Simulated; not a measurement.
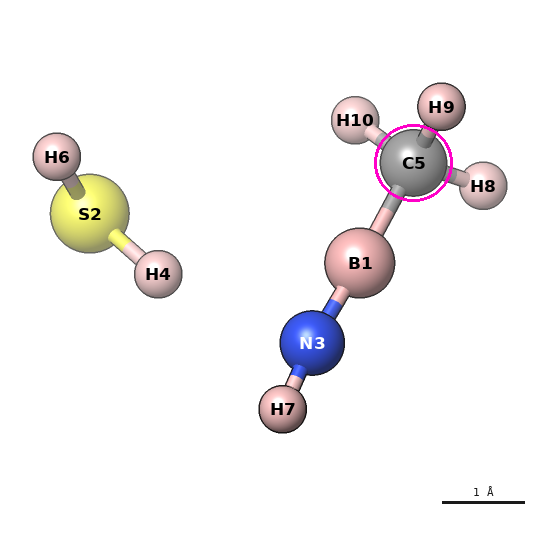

Orthographic view. Distant atoms are faded towards the background colour. Computed geometry: PBE0-D4/def2-TZVP optimisation.

> Name the neighbours of the circled atom.

The circled atom is C5; it is bonded to B1, H8, H9, H10.

> Of C5 and H9, which is nearer the viewer?

H9; the bond to C5 points away from the viewer, so it looks shorter than its 1.09 Å.

> What is the shortest path along bonds from the circled atom to H7?

C5–B1–N3–H7, 3 bonds; through space the two are 3.76 Å apart.

> Which two atoms are farthest apart in space?

H6 and H8, 5.32 Å.

Cost: the PBE0-D4/def2-TZVP run behind this (10 atoms in its input) took 76 s on 4 threads of Intel Xeon Platinum 8488C. The host was shared, and the program was a development build.
